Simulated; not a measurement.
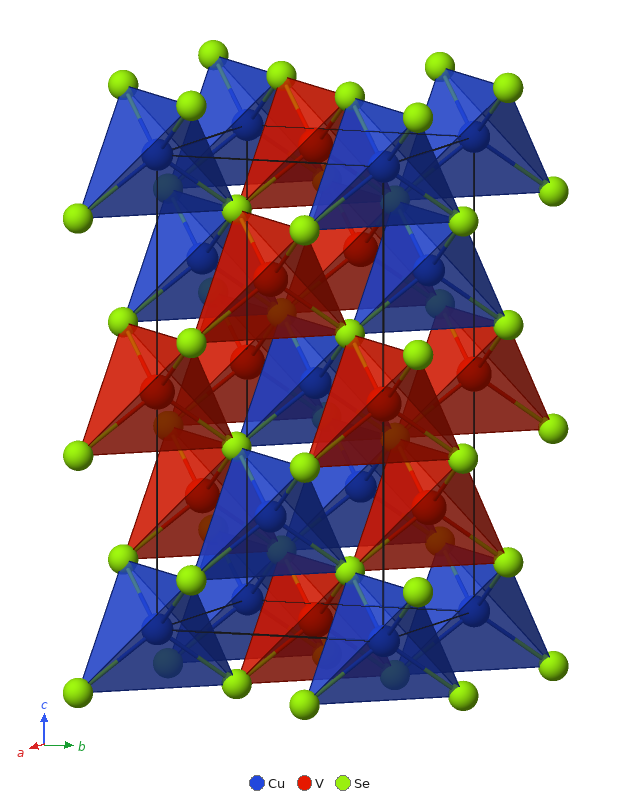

Structure drawing (polyhedral), viewed slightly off an axis. The lines enclose the conventional unit cell; boundary atoms appear with their images. Some atoms of the next cells are drawn as well. Cell: a = 5.54 Å, b = 5.54 Å, c = 10.87 Å, α = 90.00°, β = 90.00°, γ = 90.00°.

Note that this is a generated cell, made by putting these elements into a known structure type (the compound may or may not exist in this form), and that it hasn't been relaxed. It went into a calculation with the program.

**State composition, symmetry and coordination.**

Chemical formula VCuSe2. It belongs to space group I-42d (No. 122) and has a body-centred tetragonal lattice. Prototype: chalcopyrite. Cell content 4 V, 4 Cu, 8 Se; Z = 4. The polyhedra are CuSe4 tetrahedra and VSe4 tetrahedra; they share corners. Cu is surrounded by four Se in a tetrahedral arrangement at about 2.4 Å. Each V is bonded to four Se in a tetrahedral arrangement at about 2.4 Å. The Se atoms are each bonded to two Cu and two V in a tetrahedral arrangement (about 2.4 Å to Cu, 2.4 Å to V).

Calculation details: DFT, PAW plane waves, PBE, spin-orbit; a basis cut at 420 eV, k-points about 0.32 Å⁻¹ apart, Fermi-Dirac smearing of 0.1 eV, spinor wavefunctions.

**Which atoms carry magnetic moments in this run, and how do they order?**

The state reached is ferromagnetic. Sizes: V 1.7 μB; net moment 4.0 μB in the run's cell of 8 atoms.

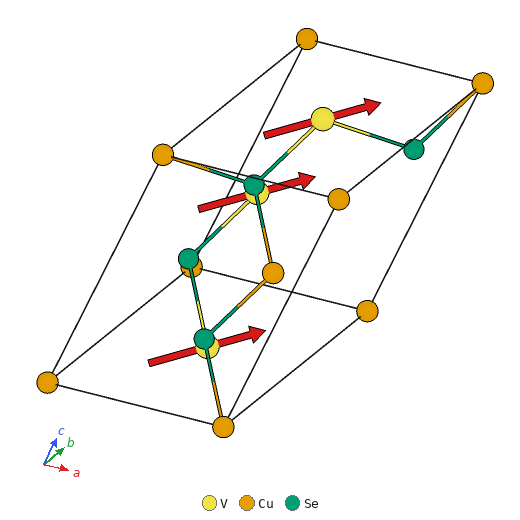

Site moments above 0.25 μB as arrows, small induced ones on non-metal atoms left out (red along the largest or up, blue against, purple across). The run's cell of 8 atoms is drawn, so axes and origin can differ from the first picture.

**Is it conducting or gapped at this level?**

A metal: bands cross the Fermi level.

**What Bader charges do the atoms carry?**

V +1.22 e; Cu +0.38 e; Se -0.80 e.

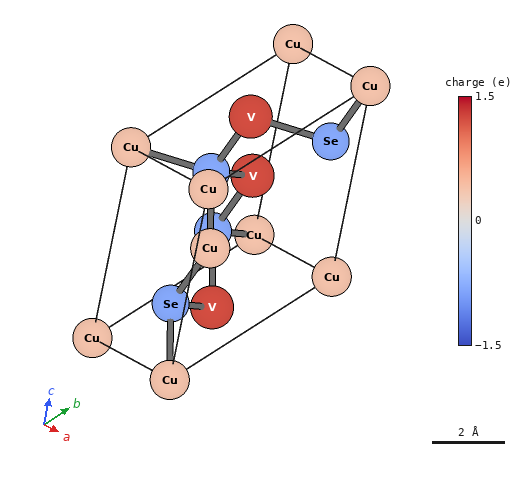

The atoms coloured by those charges. The run's cell of 8 atoms is drawn, so axes and origin can differ from the first picture.

**Is this the optimised geometry for these settings?**

No. The largest force is 0.25 eV/Å, on Se. The pressure is 5.1 GPa, so the cell would expand.

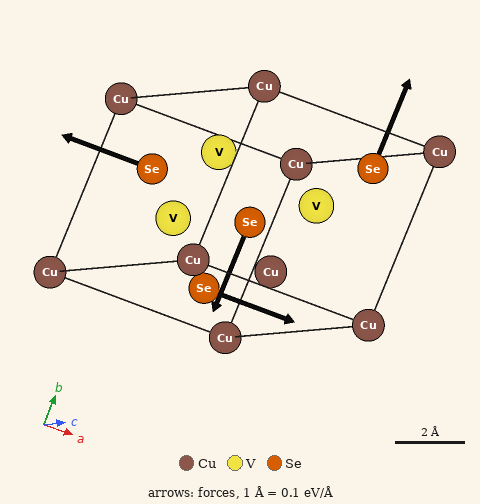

The forces as arrows. The run's cell of 8 atoms is drawn, so axes and origin can differ from the first picture.

Time and hardware: the run behind this (8 atoms in its input) took 2.2 min (wall time) on 4 threads (processor not recorded). The program was a development build.
